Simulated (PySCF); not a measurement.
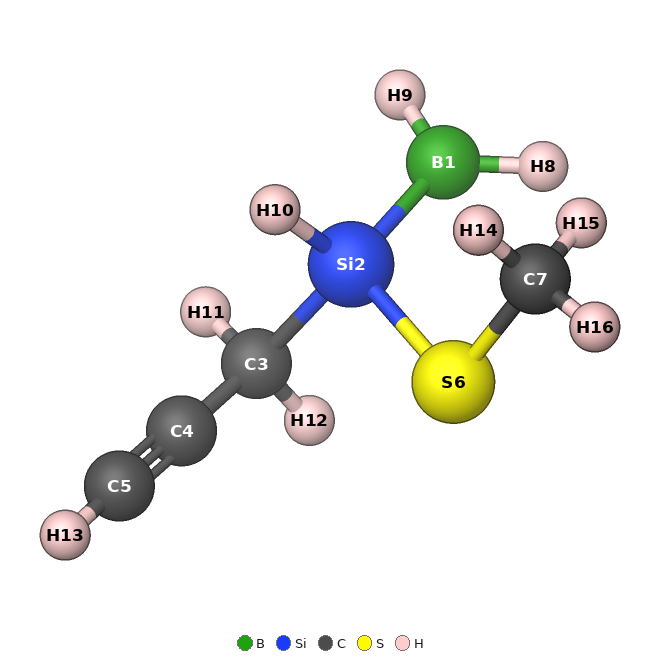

The computed structure is the end point of a GFN2-xTB optimisation. No frequency run is at hand to confirm it as a minimum. Method: B3LYP/pcJ-1 indirect spin-spin coupling, non-relativistic, gas phase (PySCF 2.14.0). Isotopes: 11B, 13C, 1H, 33S, 29Si.

Give the spin–spin coupling constants of these pairs, with the number of bonds between them: Si2/H10, Si2/S6, B1/S6, B1/H10, Si2/H9, Si2/C4, Si2/H11, B1/C7, B1/C4.

```csv
pair,bonds apart,J (Hz)
"Si2, H10",1,−216.3
"Si2, S6",1,23.5
"B1, S6",2,0.9
"B1, H10",2,16.2
"Si2, H9",2,−13.2
"Si2, C4",2,7.1
"Si2, H11",2,4.3
"B1, C7",3,1.3
"B1, C4",3,3.3
```

The geometry is semi-empirical. Around B, Si such bond lengths and angles can be off by a tenth of an ångström or more and by several degrees, and values that hang on the shape move with them.

The B3LYP/pcJ-1 indirect spin-spin coupling run behind this (16 atoms in its input) needed 3.1 min (wall time) on one thread of Arm Neoverse N1, with a peak memory of 1.3 GiB. The host was shared, so the time is rough.
